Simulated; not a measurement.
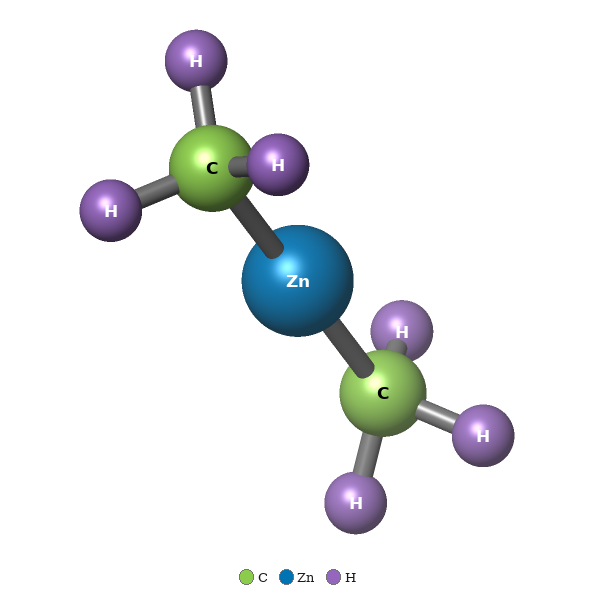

Geometry: moved along internal coordinates away from the minimum. Level of theory: RHF-CCSD(T), frozen core/def2-TZVPP.

Estimate the T1 diagnostic.

Answer. 0.013.

Time and hardware: the run behind this (9 atoms in its input) took 14 s (wall time) on 8 threads (processor not recorded). The program was a development build.
